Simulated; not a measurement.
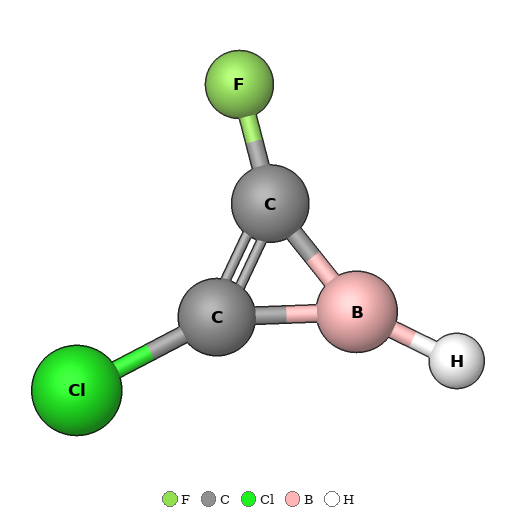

The picture shows the input geometry.

Input:

```yaml
crystal:
  periodic: [false, false, false]
  atoms:
    - {symbol: F, position_ang: [1.291030, -1.579356, 0.457487]}
    - {symbol: C, position_ang: [0.543215, -0.527430, 0.260724]}
    - {symbol: C, position_ang: [-0.451828, -0.104661, -0.524885]}
    - {symbol: Cl, position_ang: [-1.453985, -0.571364, -1.794594]}
    - {symbol: B, position_ang: [0.062206, 0.836982, 0.502922]}
    - {symbol: H, position_ang: [0.051463, 1.881929, 1.052247]}
basis:
  gaussian: {orbitals: "6-31G*"}
hamiltonian: {xc: {name: BLYP}}
md: {timestep: 1 fs, n_steps: 50, ensemble: nvt_nose_hoover, temperature: 1000, initial_velocities: maxwell_boltzmann, seed: 452}
```

Command:

```sh
dft run in.yaml --threads 2 --pin off --events-out ev --progress --plain --max-ram 4352MiB
```

What the program printed (its end):

```
mean field -18001.53333235 eV, -661.5441480862 hartree, gradient 1.1e-5 eV, S^2 0.000000; 0 other end points of the search recorded, 0 dependent functions left out
the calculation of the forces begins
reference -18001.53358886 eV, -661.5441575128 hartree; 22, 22 occupied and 59, 59 virtual orbitals, 858 factors
858 factors; their error is unknown
mean field -18001.53333235 eV, -661.5441480862 hartree, gradient 1.1e-5 eV, S^2 0.000000; 1 other end points of the search recorded, 0 dependent functions left out
the calculation of the forces begins
reference -18001.53358886 eV, -661.5441575128 hartree; 22, 22 occupied and 59, 59 virtual orbitals, 858 factors
md step    50: t =    50.00 fs  T =   439.3 K  F+E_penalty+E_count = -18001.53333235 eV  E_kin = 0.227138 eV  conserved = -18001.34018434 eV  (50 SCF iters)
Total energy: -18001.53358886 eV, -661.5441575128 hartree
Atom 0 at     1.286255    -1.578967     0.544321 Å, force     0.033115     0.101928    -0.908916 eV/Å
Atom 1 at     0.614393    -0.478906     0.138933 Å, force    -0.511029    -0.282742     1.241554 eV/Å
Atom 2 at    -0.478218    -0.039064    -0.554038 Å, force     1.540868     0.529530     0.862511 eV/Å
Atom 3 at    -1.491204    -0.598334    -1.841025 Å, force    -0.347934     0.117421     0.004903 eV/Å
Atom 4 at     0.128028     0.828064     0.628770 Å, force    -0.483532    -1.791968    -1.959705 eV/Å
Atom 5 at     0.210838     1.558906     1.497545 Å, force    -0.231487     1.325830     0.759652 eV/Å
Dipole moment:     0.028370     0.082010     0.057102 e Å
```

The calculation finished and met its thresholds.

The run behind this (6 atoms in its input) needed 54 s (wall time) on 2 threads of Arm Neoverse V1. The host was shared, so the time is rough. The program was a development build.
